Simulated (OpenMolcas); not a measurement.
# SnO (tin(ii) oxide): a chain of runs

Wanted: the energy (singlet SnO, HF/ANO-RCC-MB), then a single-point energy (singlet SnO, CASSCF(10,8)/ANO-RCC-VTZP), then the energy (singlet SnO, CASPT2(10,8)/ANO-RCC-VTZP), then the energy (singlet SnO, CASPT2(10,8)/ANO-RCC-VTZP) of OSn. 

Program for the calculation: OpenMolcas 26.06.

### 1 The structure to begin with

The species is SnO (2 atoms), meant as a singlet with charge 0. As SMILES, `[O]=[Sn]`. The shape comes from GFN2-xTB, which is rough for such elements, and wasn't checked as a minimum.

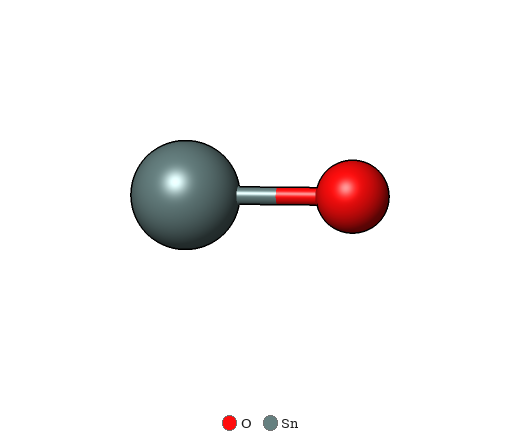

Viewed from a chosen angle; oxygen red, tin teal.

### 2 The energy at HF/ANO-RCC-MB (DKH2) (run 1)

Contents of step1.input:

```
&gateway
coord
2
bohr
O      0.00000000     0.00000000     0.00000000
Sn     0.00000000     0.00000000     3.40827224
basis = ANO-RCC-MB
group = NoSym
&seward
&scf
prorbitals = 1 1
```

Command:

```bash
$ export MOLCAS_MEM=1860
$ pymolcas step1.input > step1.log
```

Standard output, cut to the lines that bear on the results:

```text
--- Start Module: gateway ---
[...]
--- Stop Module: gateway /rc=_RC_ALL_IS_WELL_ ---
--- Start Module: seward ---
[...]
      Basis functions           32
--- Stop Module: seward /rc=_RC_ALL_IS_WELL_ ---
[...]
--- Start Module: scf ---
[...]
       Convergence after  11 Iterations
[...]
::    Total SCF energy                              -6247.2548691703
[...]
      Total spin, S                                     0.0000000000
[...]
      Total electronic charge=   58.000000
      Total            charge=   -0.000000
[...]
      Dipole Moment (debye):
      Origin of the operator (angstrom)=    0.0000    0.0000    1.5913
                   X= -7.4099E-11               Y= -3.4591E-11               Z=  3.1036E+00           Total=  3.1036E+00
      Quadrupole Moment (debye*angstrom):
[...]
--- Stop Module: scf /rc=_RC_ALL_IS_WELL_ ---
[...]
```

It took 2.7 s on 1 thread of Arm Neoverse V2, shared host; peak memory 0.38 GiB.

### 3 The energy at CASSCF(10,8)/ANO-RCC-VTZP (DKH2, RICD fitting) (run 2)

Contents of step2.input:

```
&gateway
 coord
 2
 bohr
 O      0.00000000     0.00000000     0.00000000
 Sn     0.00000000     0.00000000     3.40827224
 basis = ANO-RCC-MB
 group = NoSym

&seward

&rasscf
 fileorb = $CurrDir/step1.ScfOrb
 spin = 1
 nactel = 10 0 0
 inactive = 24
 ras2 = 8
 orblisting = Nothing
>>> COPY $Project.RunFile RUNFIL1
>>> COPY $Project.RasOrb INPORB

&gateway
 coord
 2
 bohr
 O      0.00000000     0.00000000     0.00000000
 Sn     0.00000000     0.00000000     3.40827224
 basis = ANO-RCC-VTZP
 group = NoSym
 ricd

&seward
>>> COPY $Project.RunFile RUNFIL2

&expbas

&rasscf
 fileorb = $Project.ExpOrb
 spin = 1
 nactel = 10 0 0
 inactive = 24
 ras2 = 8
 orblisting = Nothing
 orbappear = Compact
```

Command:

```bash
$ export MOLCAS_MEM=1860
$ pymolcas step2.input > step2.log
```

Standard output, cut to the lines that bear on the results:

```text
--- Start Module: gateway ---
[...]
--- Stop Module: gateway /rc=_RC_ALL_IS_WELL_ ---
[...]
      Basis functions           32
[...]
      Number of active orbitals                  8
[...]
      Spin quantum number                      0.0
[...]
      Active orbitals                            8
[...]
      Number of CSFs                          1176
[...]
      Number of root(s) required                 1
[...]
      Convergence after  7 iterations
[...]
      printout of CI-coefficients larger than  0.05 for root  1
      energy=   -6247.397113
      conf/sym  11111111     Coeff  Weight
             1  22222000   0.92353 0.85290
            10  22220002  -0.06797 0.00462
            23  222ud0ud   0.07185 0.00516
            25  222uu0dd  -0.08146 0.00664
            40  22u2du0d  -0.07185 0.00516
            41  22u2ud0d   0.08146 0.00664
[...]
      Natural orbitals and occupation numbers for root  1
      sym 1:   1.998388   1.983050   1.878104   1.878104   1.947811   0.132106   0.132106   0.050331
      ************************************************************************************************************************
      *                                                    Final results                                                     *
[...]
::    RASSCF root number  1 Total energy:  -6247.39711257
[...]
      Basis functions           98
[...]
--- Start Module: expbas ---
[...]
--- Stop Module: expbas /rc=_RC_ALL_IS_WELL_ ---
--- Start Module: rasscf ---
[...]
      Convergence after 12 iterations
[...]
      Natural orbitals and occupation numbers for root  1
      sym 1:   1.998175   1.996747   1.942047   1.942047   1.961987   0.059672   0.059672   0.039652
      ************************************************************************************************************************
      *                                                    Final results                                                     *
[...]
::    RASSCF root number  1 Total energy:  -6247.51964744
[...]
      Total electronic charge=   58.000000
      Total            charge=   -0.000000
[...]
      Dipole Moment (debye):
      Origin of the operator (angstrom)=    0.0000    0.0000    1.5913
                   X= -2.7473E-08               Y=  3.5682E-08               Z=  3.8643E+00           Total=  3.8643E+00
      Quadrupole Moment (debye*angstrom):
[...]
--- Stop Module: rasscf /rc=_RC_ALL_IS_WELL_ ---
[...]
```

It took 21 s on 1 thread of Arm Neoverse V2, shared host; peak memory 0.38 GiB.

Run 3 isn't shown in full; the table further down has it.

### 4 The distorted shape: the energy at CASPT2(10,8)/ANO-RCC-VTZP (DKH2, RICD fitting, ipea shift 0.25 Eh, pt2 variant SS) (run 4)

Contents of step4.inp:

```
* OSn CASPT2

&GATEWAY
 Coord
 2
 angstrom
 O        0.000000       0.000000      -1.803620
 Sn       0.000000       0.000000       1.803580
 Basis = ANO-RCC-VTZP
 Group = NoSym
 RICD

&SEWARD

&RASSCF
 FileOrb = $CurrDir/step2.RasOrb
 Spin = 1
 Nactel = 10 0 0
 Inactive = 24
 Ras2 = 8
 OrbListing = Nothing
 OrbAppear = Compact

&CASPT2
 Imaginary = 0.2
```

Command:

```bash
$ export MOLCAS_MEM=1860
$ pymolcas step4.inp > step4.log
```

Standard output, cut to the lines that bear on the results:

```text
--- Start Module: gateway ---
[...]
--- Stop Module: gateway /rc=_RC_ALL_IS_WELL_ ---
[...]
      Basis functions           98
[...]
--- Start Module: rasscf ---
[...]
      Number of active orbitals                  8
[...]
      Spin quantum number                      0.0
[...]
      Active orbitals                            8
[...]
      Number of CSFs                          1176
[...]
      Number of root(s) required                 1
[...]
      Convergence after 54 iterations
[...]
      printout of CI-coefficients larger than  0.05 for root  1
      energy=   -6247.325225
      conf/sym  11111111     Coeff  Weight
             1  22222000  -0.54612 0.29825
            10  22220002   0.36072 0.13012
            40  22u2du0d   0.39487 0.15593
            41  22u2ud0d   0.21004 0.04412
           171  22022200   0.48746 0.23761
           187  22020202  -0.33904 0.11495
[...]
      Natural orbitals and occupation numbers for root  1
      sym 1:   1.999829   1.967696   1.077367   1.997420   1.295790   0.922705   0.034618   0.704575
      ************************************************************************************************************************
      *                                                    Final results                                                     *
[...]
::    RASSCF root number  1 Total energy:  -6247.32522480
[...]
      Total electronic charge=   58.000000
      Total            charge=   -0.000000
[...]
      Dipole Moment (debye):
      Origin of the operator (angstrom)=    0.0000    0.0000    1.3790
                   X=  7.4349E-07               Y= -7.6709E-07               Z=  7.3868E-01           Total=  7.3868E-01
      Quadrupole Moment (debye*angstrom):
[...]
--- Stop Module: rasscf /rc=_RC_ALL_IS_WELL_ ---
[...]
--- Start Module: caspt2 ---
[...]
      E2 (Variational):          -0.6204875946
      Total energy:           -6247.9457123973
[...]
      Reference weight:           0.88363
[...]
::    CASPT2 Root  1     Total energy:  -6247.94571240
[...]
--- Stop Module: caspt2 /rc=_RC_ALL_IS_WELL_ ---
[...]
```

Run time: 39 s. Hardware: 1 thread of Arm Neoverse V2, shared host; peak memory 0.37 GiB.

### 5 The series

```csv
run,level,integral approximation,active rule,partner,energy (Eh),dipole moment (D) of the reference,wall time
1,HF/ANO-RCC-MB (DKH2),none,–,base,-6247.254869,3.10,2.7 s
2,"CASSCF(10,8)/ANO-RCC-VTZP (DKH2, RICD fitting)",RICD,frontier window,base,-6247.519647,3.86,21 s
3,"CASPT2(10,8)/ANO-RCC-VTZP (DKH2, RICD fitting, ipea shift 0.25 Eh, pt2 variant SS)",RICD,frontier window,base,-6248.141609,3.86,19 s
4,"CASPT2(10,8)/ANO-RCC-VTZP (DKH2, RICD fitting, ipea shift 0.25 Eh, pt2 variant SS)",RICD,frontier window,O1–Sn2 3.61 Å,-6247.945712,0.74,39 s
```

### 6 Results

| quantity | value |
| --- | --- |
| distorted shape: total energy | -6247.94571 Eh |
| distorted shape: dipole moment (CASSCF density) | 0.74 D |
| energy change with the O1–Sn2 bond stretched from 1.804 to 3.607 Å | 5.331 eV |

What this shows: With the O1–Sn2 bond stretched from 1.804 to 3.607 Å the energy rises by 5.33 eV (123 kcal/mol). The first shape isn't relaxed at this level, so the change isn't measured from a minimum. In run 1 the basis is minimal, so the values are rough. All runs together took 82 s, the longest 39 s.
